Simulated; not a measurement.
**WH6ClOF: nudged elastic band**

The run: nudged elastic band of WH6ClOF. Method and program: RKS PBE0-D4/def2-SVP.

It belongs to a series of runs on one base structure; here: band between the two ends. Figures and captions count atoms from 1; the log counts them from 0 in places.

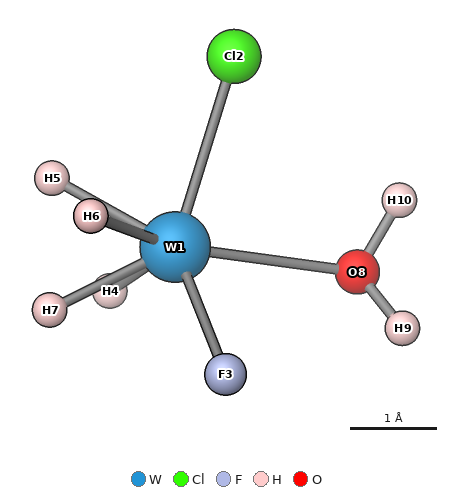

Figure 1. The starting structure (ball-and-stick view, seen at a tilt; atoms are numbered from 1 in the order of the input). Sticks mark near contacts.

**Results in brief**

| quantity | value |
| --- | --- |
| outcome | converged |
| highest image above the start | 0.986 eV |
| highest image above the end | 0.063 eV |
| hardware | 2 threads of Arm Neoverse N1, 54 GiB of memory available, shared host |
| wall time | 15 min (CPU time 29 min) |
| peak memory | 0.26 GiB |

Whether the highest image is a saddle point, and of what order, was not checked.

**Input**
```yaml
crystal:
  periodic: [false, false, false]
  atoms:
    - { symbol: W, position_ang: [0.235968, 0.145483, 0.238747] }
    - { symbol: Cl, position_ang: [-0.610327, -0.090704, 2.393064] }
    - { symbol: F, position_ang: [1.910517, -0.315587, -0.524916] }
    - { symbol: H, position_ang: [-0.5182, 1.351179, -0.658912] }
    - { symbol: H, position_ang: [-1.370357, -0.196885, -0.051754] }
    - { symbol: H, position_ang: [-0.218639, -1.422711, -0.084738] }
    - { symbol: H, position_ang: [-0.282139, -0.371767, -1.25112] }
    - { symbol: O, position_ang: [1.633316, 1.597865, 1.346309] }
    - { symbol: H, position_ang: [2.573716, 1.446488, 1.17625] }
    - { symbol: H, position_ang: [1.489944, 1.553039, 2.304069] }
basis:
  gaussian: { orbitals: def2-SVP }
hamiltonian:
  xc: pbe0
  dispersion: d4
neb:
  order_check: false
  images: 7
  f_tol: 0.05
  max_iterations: 45
  final_atoms:
    - { symbol: W, position_ang: [0.69893715, -0.12433673, -0.31789316] }
    - { symbol: Cl, position_ang: [-0.50218842, 2.34333201, 3.02431021] }
    - { symbol: F, position_ang: [1.69218082, 0.29788768, -1.85201829] }
    - { symbol: H, position_ang: [-0.55037167, 0.69656957, 0.40280963] }
    - { symbol: H, position_ang: [-0.79618127, -0.87750314, -0.24188901] }
    - { symbol: H, position_ang: [0.66171509, -1.80217828, -0.10821106] }
    - { symbol: H, position_ang: [-0.49654131, 0.56756557, -1.23491116] }
    - { symbol: O, position_ang: [1.40238861, 0.60265624, 1.30827636] }
    - { symbol: H, position_ang: [2.32024913, 0.34228875, 1.49762619] }
    - { symbol: H, position_ang: [0.41361085, 1.65011833, 2.40889929] }
  initial_path:
    images:
      - { positions_ang: [[0.235968, 0.145483, 0.238747], [-0.610327, -0.090704, 2.393064], [1.910517, -0.315587, -0.524916], [-0.5182, 1.351179, -0.658912], [-1.370357, -0.196885, -0.051754], [-0.218639, -1.422711, -0.084738], [-0.282139, -0.371767, -1.25112], [1.633316, 1.597865, 1.346309], [2.573716, 1.446488, 1.17625], [1.489944, 1.553039, 2.304069]] }
      - { positions_ang: [[0.1795741, 0.09992141, 0.18390621], [-0.46454515, -0.03176816, 2.48306983], [1.89792015, -0.24094162, -0.38281046], [-0.39026171, 1.43322125, -0.51792807], [-1.45510857, -0.16144697, -0.03957635], [-0.15717135, -1.50525193, -0.0301175], [-0.20310668, -0.31654718, -1.36250589], [1.58938193, 1.58736264, 1.17005564], [2.47659618, 1.37158149, 1.1846682], [1.3705201, 1.46026906, 2.19823738]] }
      - { positions_ang: [[0.1231802, 0.05435982, 0.12906543], [-0.3187633, 0.02716768, 2.57307566], [1.8853233, -0.16629624, -0.24070491], [-0.26232341, 1.5152635, -0.37694415], [-1.53986014, -0.12600893, -0.02739869], [-0.0957037, -1.58779286, 0.02450301], [-0.12407436, -0.26132735, -1.47389179], [1.54544786, 1.57686028, 0.99380228], [2.37947636, 1.29667498, 1.1930864], [1.25109619, 1.36749913, 2.09240577]] }
      - { positions_ang: [[0.06678629, 0.00879823, 0.07422464], [-0.17298145, 0.08610352, 2.66308149], [1.87272645, -0.09165085, -0.09859937], [-0.13438512, 1.59730575, -0.23596022], [-1.62461171, -0.0905709, -0.01522104], [-0.03423605, -1.67033379, 0.07912351], [-0.04504204, -0.20610753, -1.58527768], [1.50151379, 1.56635791, 0.81754892], [2.28235655, 1.22176848, 1.2015046], [1.13167229, 1.27472919, 1.98657415]] }
      - { positions_ang: [[0.01039239, -0.03676337, 0.01938386], [-0.0271996, 0.14503937, 2.75308732], [1.8601296, -0.01700547, 0.04350618], [-0.00644682, 1.67934799, -0.0949763], [-1.70936328, -0.05513287, -0.00304338], [0.0272316, -1.75287472, 0.13374401], [0.03399028, -0.15088771, -1.69666357], [1.45757972, 1.55585555, 0.64129556], [2.18523673, 1.14686197, 1.20992279], [1.01224839, 1.18195926, 1.88074254]] }
      - { positions_ang: [[0.18252858, -0.05865671, -0.0649354], [-0.14594681, 0.69461253, 2.82089304], [1.8181424, 0.06171782, -0.43037494], [-0.14242803, 1.43365339, 0.02947018], [-1.48106778, -0.26072544, -0.06275479], [0.18585247, -1.76520061, 0.07325524], [-0.09864261, 0.02872561, -1.58122547], [1.44378194, 1.31755572, 0.80804076], [2.21898983, 0.94571866, 1.28184864], [0.862589, 1.29899902, 2.01278172]] }
      - { positions_ang: [[0.35466477, -0.08055005, -0.14925465], [-0.26469401, 1.24418569, 2.88869876], [1.77615521, 0.14044111, -0.90425606], [-0.27840924, 1.18795878, 0.15391667], [-1.25277228, -0.466318, -0.1224662], [0.34447335, -1.7775265, 0.01276648], [-0.23127551, 0.20833893, -1.46578737], [1.42998416, 1.0792559, 0.97478596], [2.25274293, 0.74457536, 1.35377449], [0.71292962, 1.41603879, 2.14482091]] }
      - { positions_ang: [[0.52680096, -0.10244339, -0.23357391], [-0.38344121, 1.79375885, 2.95650449], [1.73416802, 0.21916439, -1.37813718], [-0.41439045, 0.94226417, 0.27836315], [-1.02447677, -0.67191057, -0.1821776], [0.50309422, -1.78985239, -0.04772229], [-0.36390841, 0.38795225, -1.35034926], [1.41618639, 0.84095607, 1.14153116], [2.28649603, 0.54343206, 1.42570034], [0.56327023, 1.53307856, 2.2768601]] }
      - { positions_ang: [[0.69893715, -0.12433673, -0.31789316], [-0.50218842, 2.34333201, 3.02431021], [1.69218082, 0.29788768, -1.85201829], [-0.55037167, 0.69656957, 0.40280963], [-0.79618127, -0.87750314, -0.24188901], [0.66171509, -1.80217828, -0.10821106], [-0.49654131, 0.56756557, -1.23491116], [1.40238861, 0.60265624, 1.30827636], [2.32024913, 0.34228875, 1.49762619], [0.41361085, 1.65011833, 2.40889929]] }
```

Launch command:
```bash
dft run input.yaml --threads 2 --pin off --max-ram 3072MiB --backend cpu --events-out ev --progress --plain --runs-dir out
```

**Output**
```
Engine: dft, aarch64-unknown-linux-gnu
Functional definition: PBE0
  parameter a = 0.25
  parameter kappa = 0.804
  parameter beta = 0.06672455060314922
  exchange = (1 - a)*pbe_x(kappa = kappa, mu = beta*pi^2/3) + a*exact_x
  correlation = pbe_c(beta = beta)
1137 factors; integrals over basis functions are off by at most 4.7e-4 eV
mean field evaluation 1: about -19189.6629 eV, gradient 5.0e1 eV
mean field evaluation 2: about -19182.1719 eV, gradient 8.3e1 eV
mean field evaluation 4: about -19194.1496 eV, gradient 4.7e0 eV
mean field evaluation 8: about -19194.2583 eV, gradient 7.4e-1 eV
mean field evaluation 16: about -19194.2594 eV, gradient 1.2e-4 eV
mean field -19194.25944700 eV, -705.3760243409 hartree, gradient 5.9e-5 eV, S^2 0.000000; 0 other end points of the search recorded, 0 dependent functions left out
the calculation of the forces begins
reference -19194.25949450 eV, -705.3760260866 hartree; 27, 27 occupied and 81, 81 virtual orbitals, 1137 factors
1136 factors; integrals over basis functions are off by at most 1.0e-3 eV
mean field evaluation 32: about -19193.3600 eV, gradient 3.3e-3 eV
mean field -19193.35996009 eV, -705.3429688067 hartree, gradient 8.6e-5 eV, S^2 0.000000; 0 other end points of the search recorded, 0 dependent functions left out
[... from here on the field's lines of each further geometry are left out, up to the last ...]
NEB iter   1: max|band force component| = 1.219e1 eV/Å  barrier→ = 10.2975 eV  barrier← = 9.3743 eV  Δτ_max = 0.2000 Å  (315 SCF iters)
NEB iter   2: max|band force component| = 6.152e0 eV/Å  barrier→ = 5.6278 eV  barrier← = 4.7045 eV  Δτ_max = 0.2000 Å  (298 SCF iters)
NEB iter   3: max|band force component| = 4.165e0 eV/Å  barrier→ = 3.5579 eV  barrier← = 2.6347 eV  Δτ_max = 0.2000 Å  (278 SCF iters)
NEB iter   4: max|band force component| = 3.015e0 eV/Å  barrier→ = 2.2196 eV  barrier← = 1.2964 eV  Δτ_max = 0.2000 Å  (269 SCF iters)
NEB iter   5: max|band force component| = 1.905e0 eV/Å  barrier→ = 1.3260 eV  barrier← = 0.4028 eV  Δτ_max = 0.2000 Å  (255 SCF iters)
NEB iter   6: max|band force component| = 1.595e0 eV/Å  barrier→ = 1.2461 eV  barrier← = 0.3229 eV  Δτ_max = 0.2000 Å  (257 SCF iters)
NEB iter   7: max|band force component| = 1.541e0 eV/Å  barrier→ = 1.3214 eV  barrier← = 0.3982 eV  Δτ_max = 0.1951 Å  (256 SCF iters)
NEB iter   8: max|band force component| = 1.210e0 eV/Å  barrier→ = 1.3195 eV  barrier← = 0.3963 eV  Δτ_max = 0.2000 Å  (252 SCF iters)
NEB iter   9: max|band force component| = 1.764e0 eV/Å  barrier→ = 1.3065 eV  barrier← = 0.3833 eV  Δτ_max = 0.0998 Å  (255 SCF iters)
NEB iter  10: max|band force component| = 8.821e-1 eV/Å  barrier→ = 1.1412 eV  barrier← = 0.2180 eV  Δτ_max = 0.1002 Å  (238 SCF iters)
NEB iter  11: max|band force component| = 4.144e-1 eV/Å  barrier→ = 1.1460 eV  barrier← = 0.2228 eV  CI = image 4  Δτ_max = 0.2000 Å  (243 SCF iters)
NEB iter  12: max|band force component| = 7.159e-1 eV/Å  barrier→ = 1.1148 eV  barrier← = 0.1916 eV  CI = image 4  Δτ_max = 0.1008 Å  (246 SCF iters)
NEB iter  13: max|band force component| = 7.608e-1 eV/Å  barrier→ = 1.0597 eV  barrier← = 0.1365 eV  CI = image 4  Δτ_max = 0.1014 Å  (243 SCF iters)
NEB iter  14: max|band force component| = 6.650e-1 eV/Å  barrier→ = 1.0198 eV  barrier← = 0.0966 eV  CI = image 4  Δτ_max = 0.1014 Å  (243 SCF iters)
NEB iter  15: max|band force component| = 3.014e-1 eV/Å  barrier→ = 0.9918 eV  barrier← = 0.0686 eV  CI = image 4  Δτ_max = 0.1125 Å  (246 SCF iters)
NEB iter  16: max|band force component| = 1.637e-1 eV/Å  barrier→ = 0.9885 eV  barrier← = 0.0653 eV  CI = image 4  Δτ_max = 0.0646 Å  (229 SCF iters)
NEB iter  17: max|band force component| = 1.034e-1 eV/Å  barrier→ = 0.9881 eV  barrier← = 0.0648 eV  CI = image 4  Δτ_max = 0.1188 Å  (238 SCF iters)
NEB iter  18: max|band force component| = 1.334e-1 eV/Å  barrier→ = 0.9869 eV  barrier← = 0.0636 eV  CI = image 4  Δτ_max = 0.0587 Å  (229 SCF iters)
NEB iter  19: max|band force component| = 6.147e-2 eV/Å  barrier→ = 0.9865 eV  barrier← = 0.0632 eV  CI = image 4  Δτ_max = 0.0077 Å  (226 SCF iters)
the calculation of the forces begins
reference -19193.35205096 eV, -705.3426781516 hartree; 27, 27 occupied and 81, 81 virtual orbitals, 1138 factors
1139 factors; integrals over basis functions are off by at most 9.0e-4 eV
mean field -19193.26871039 eV, -705.3396154422 hartree, gradient 1.9e-5 eV, S^2 0.000000; 1 other end points of the search recorded, 0 dependent functions left out
the calculation of the forces begins
reference -19193.26875576 eV, -705.3396171092 hartree; 27, 27 occupied and 81, 81 virtual orbitals, 1139 factors
NEB iter  20: max|band force component| = 4.028e-2 eV/Å  barrier→ = 0.9864 eV  barrier← = 0.0632 eV  CI = image 4  Δτ_max = 0.0000 Å  (407 SCF iters)
```

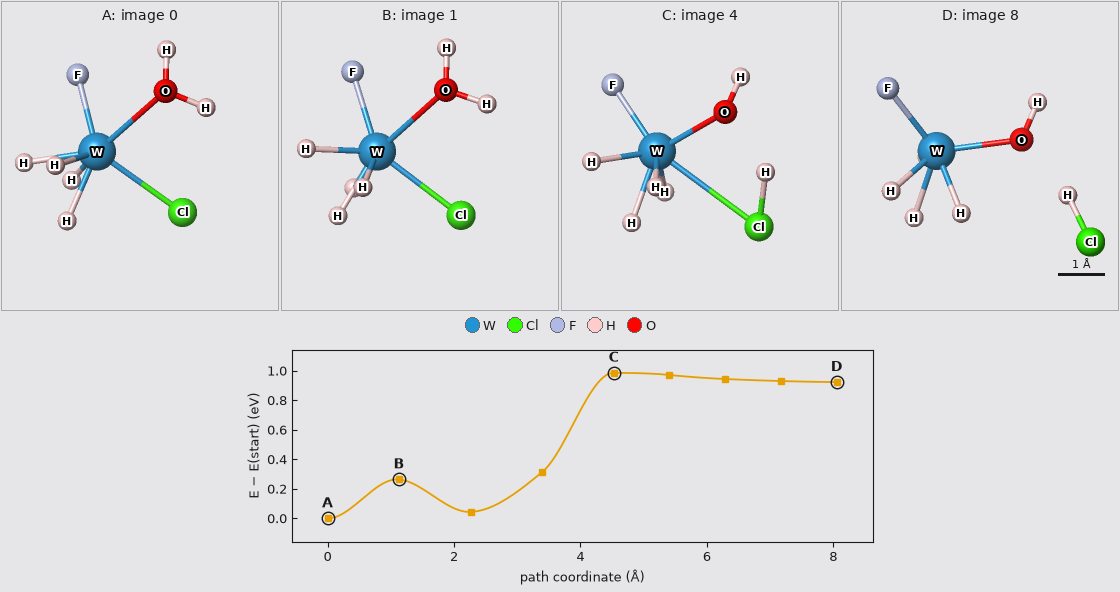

Figure 2. Images of the last band (counted from 0; ball-and-stick, seen at a tilt) above the energy along the path; the line is a cubic interpolation that uses the forces. The highest image is number 4, 0.986 eV above the start and 0.063 eV above the end (the climbing image); the end lies 0.923 eV above the start. The path is 8.06 Å long. The band converged in 20 iterations.

```
Total energy: -19193.46421080 eV, -705.3467999495 hartree
Atom 0 at     0.571359     0.023907    -0.001346 Å, force     0.012463    -0.003160    -0.003826 eV/Å
Atom 1 at    -0.547850     0.494392     2.537928 Å, force     0.009921     0.009944    -0.002852 eV/Å
Atom 2 at     1.865925    -0.606428    -1.207533 Å, force    -0.006398     0.004798     0.006189 eV/Å
Atom 3 at    -0.450021     1.335021    -0.062955 Å, force     0.000411    -0.001004    -0.000563 eV/Å
Atom 4 at    -1.070031    -0.283198    -0.125332 Å, force    -0.002821     0.001865    -0.000369 eV/Å
Atom 5 at     0.005049    -1.435426     0.634522 Å, force     0.000857    -0.001169    -0.000171 eV/Å
Atom 6 at    -0.118882     0.444061    -1.447544 Å, force    -0.000308    -0.000662     0.000448 eV/Å
Atom 7 at     1.577273     1.378076     1.047867 Å, force    -0.007309     0.000003     0.007496 eV/Å
Atom 8 at     2.480327     1.084718     1.248239 Å, force     0.000313    -0.002185    -0.004703 eV/Å
Atom 9 at     0.530650     1.261276     2.263153 Å, force    -0.007127    -0.008430    -0.001650 eV/Å
Dipole moment:     0.382568     0.034693     0.392107 e Å
this run last wrote the band of iteration 20 to [file]
```

**The last band as extended XYZ (Å, eV, eV/Å)**
```
10
Properties=species:S:1:pos:R:3:forces:R:3 image=0 energy=-19194.45058
W     0.2360    0.1455    0.2387    0.0037  -0.0007  -0.0049
Cl   -0.6103   -0.0907    2.3931   -0.0038  -0.0011   0.0027
F     1.9105   -0.3156   -0.5249   -0.0045   0.0007   0.0012
H    -0.5182    1.3512   -0.6589    0.0001  -0.0001   0.0000
H    -1.3704   -0.1969   -0.0518    0.0009  -0.0012   0.0010
H    -0.2186   -1.4227   -0.0847    0.0012   0.0008   0.0006
H    -0.2821   -0.3718   -1.2511    0.0008   0.0016   0.0011
O     1.6333    1.5979    1.3463    0.0015   0.0009  -0.0028
H     2.5737    1.4465    1.1763   -0.0025  -0.0001   0.0029
H     1.4899    1.5530    2.3041    0.0025  -0.0008  -0.0017
10
Properties=species:S:1:pos:R:3:forces:R:3 image=1 energy=-19194.18647
W     0.2804   -0.0596    0.2456    0.0101  -0.0088  -0.0045
Cl   -0.7706    0.1623    2.3152    0.0004   0.0053   0.0062
F     1.9830   -0.3666   -0.5595    0.0000  -0.0088   0.0026
H    -0.8047    1.1395   -0.1301   -0.0099  -0.0051   0.0151
H    -1.2553   -0.3678   -0.3074    0.0064  -0.0057  -0.0163
H    -0.3292   -1.6305    0.1478   -0.0083  -0.0082   0.0120
H    -0.0404    0.2211   -1.3755    0.0099   0.0306   0.0045
O     1.6653    1.4925    1.2540    0.0057   0.0046  -0.0093
H     2.6149    1.3680    1.1227   -0.0018  -0.0043  -0.0063
H     1.5005    1.7374    2.1742   -0.0125   0.0003  -0.0038
10
Properties=species:S:1:pos:R:3:forces:R:3 image=2 energy=-19194.40661
W     0.1793   -0.1907    0.3092   -0.0219   0.0131   0.0203
Cl   -0.5408    0.1368    2.4949   -0.0136  -0.0062  -0.0023
F     1.9013   -0.6216   -0.3293    0.0123   0.0035   0.0115
H    -0.8751    1.0941    0.1426   -0.0100  -0.0087  -0.0054
H    -1.0270   -0.4834   -0.8034   -0.0021  -0.0028  -0.0039
H    -0.5166   -1.7348    0.2366    0.0004  -0.0013  -0.0234
H     0.2064    0.7381   -1.0686   -0.0044  -0.0132   0.0046
O     1.5735    1.5756    1.0271    0.0402  -0.0037   0.0449
H     2.5162    1.3908    0.9194   -0.0018   0.0009  -0.0469
H     1.4266    1.7916    1.9585    0.0009   0.0183   0.0005
10
Properties=species:S:1:pos:R:3:forces:R:3 image=3 energy=-19194.13719
W     0.3628   -0.0756    0.1533   -0.0792  -0.0406   0.0596
Cl   -0.5370    0.2438    2.3720    0.0069  -0.0965  -0.0618
F     1.9268   -0.5229   -0.8193    0.0179   0.0323   0.1399
H    -0.7001    1.1870   -0.0058   -0.0891  -0.0505   0.0250
H    -1.1947   -0.3992   -0.3330   -0.0508  -0.0342  -0.0773
H    -0.2989   -1.5920    0.4312   -0.1196  -0.0577  -0.0801
H    -0.0242    0.4937   -1.3615    0.0340   0.0274   0.0304
O     1.6208    1.5107    1.1399    0.0152   0.0493   0.0270
H     2.5438    1.2765    1.3124    0.0250   0.0609   0.0313
H     1.1445    1.5743    1.9978    0.2398   0.1096  -0.0940
10
Properties=species:S:1:pos:R:3:forces:R:3 image=4 energy=-19193.46417
W     0.5714    0.0239   -0.0013    0.0125  -0.0032  -0.0038
Cl   -0.5478    0.4944    2.5379    0.0099   0.0099  -0.0029
F     1.8659   -0.6064   -1.2075   -0.0064   0.0048   0.0062
H    -0.4500    1.3350   -0.0630    0.0004  -0.0010  -0.0006
H    -1.0700   -0.2832   -0.1253   -0.0028   0.0019  -0.0004
H     0.0050   -1.4354    0.6345    0.0009  -0.0012  -0.0002
H    -0.1189    0.4441   -1.4475   -0.0003  -0.0007   0.0004
O     1.5773    1.3781    1.0479   -0.0073   0.0000   0.0075
H     2.4803    1.0847    1.2482    0.0003  -0.0022  -0.0047
H     0.5306    1.2613    2.2632   -0.0071  -0.0084  -0.0016
10
Properties=species:S:1:pos:R:3:forces:R:3 image=5 energy=-19193.47900
W     0.6866    0.0017   -0.2045    0.0090  -0.0029  -0.0086
Cl   -0.6498    0.7301    3.0547   -0.0131   0.0139   0.0317
F     1.8238   -0.5212   -1.5985   -0.0008   0.0045  -0.0204
H    -0.3542    1.2913   -0.0797    0.0083  -0.0030  -0.0018
H    -0.9499   -0.3384   -0.0873    0.0069  -0.0030   0.0006
H     0.2124   -1.3968    0.6195    0.0117   0.0014  -0.0002
H    -0.2289    0.4527   -1.5119   -0.0050  -0.0004  -0.0069
O     1.5729    1.2420    0.9724   -0.0022  -0.0035  -0.0031
H     2.4213    0.8871    1.2904   -0.0047  -0.0159   0.0021
H     0.3097    1.3480    2.4319   -0.0101   0.0088   0.0066
10
Properties=species:S:1:pos:R:3:forces:R:3 image=6 energy=-19193.50636
W     0.7044   -0.0468   -0.3091    0.0011  -0.0011  -0.0012
Cl   -0.6105    1.2767    3.3414   -0.0001   0.0129   0.0054
F     1.7880   -0.2933   -1.8195    0.0010   0.0054  -0.0051
H    -0.4031    1.1399    0.0398   -0.0008  -0.0036   0.0024
H    -0.8990   -0.4991   -0.1322    0.0016  -0.0041  -0.0014
H     0.3710   -1.5521    0.3861    0.0038  -0.0037  -0.0054
H    -0.3257    0.5035   -1.4882   -0.0012   0.0011   0.0000
O     1.5124    1.0370    1.0507   -0.0024  -0.0039   0.0021
H     2.3675    0.6784    1.3473   -0.0017  -0.0057   0.0016
H     0.3388    1.4522    2.4706   -0.0013   0.0026   0.0015
10
Properties=species:S:1:pos:R:3:forces:R:3 image=7 energy=-19193.52006
W     0.7036   -0.0979   -0.3307    0.0011  -0.0008   0.0009
Cl   -0.5785    1.8606    3.2666    0.0000   0.0075  -0.0009
F     1.7472   -0.0313   -1.8877   -0.0001   0.0044  -0.0011
H    -0.4674    0.9407    0.2215   -0.0012  -0.0024   0.0029
H    -0.8600   -0.6808   -0.1785    0.0005  -0.0030  -0.0009
H     0.4964   -1.7097    0.1388    0.0020  -0.0020  -0.0039
H    -0.4052    0.5496   -1.3811   -0.0013   0.0013   0.0009
O     1.4675    0.8139    1.1711   -0.0010  -0.0038   0.0008
H     2.3474    0.4796    1.4176   -0.0005  -0.0024   0.0015
H     0.3929    1.5718    2.4492    0.0005   0.0013  -0.0001
10
Properties=species:S:1:pos:R:3:forces:R:3 image=8 energy=-19193.52734
W     0.6989   -0.1243   -0.3179    0.0253  -0.0114   0.0033
Cl   -0.5022    2.3433    3.0243   -0.0023   0.0046   0.0007
F     1.6922    0.2979   -1.8520   -0.0051  -0.0027   0.0010
H    -0.5504    0.6966    0.4028    0.0008  -0.0017   0.0054
H    -0.7962   -0.8775   -0.2419   -0.0058  -0.0018  -0.0004
H     0.6617   -1.8022   -0.1082    0.0018  -0.0049  -0.0084
H    -0.4965    0.5676   -1.2349   -0.0064   0.0076  -0.0055
O     1.4024    0.6027    1.3083   -0.0054   0.0188   0.0065
H     2.3202    0.3423    1.4976   -0.0056  -0.0081  -0.0059
H     0.4136    1.6501    2.4089    0.0028  -0.0004   0.0034
```
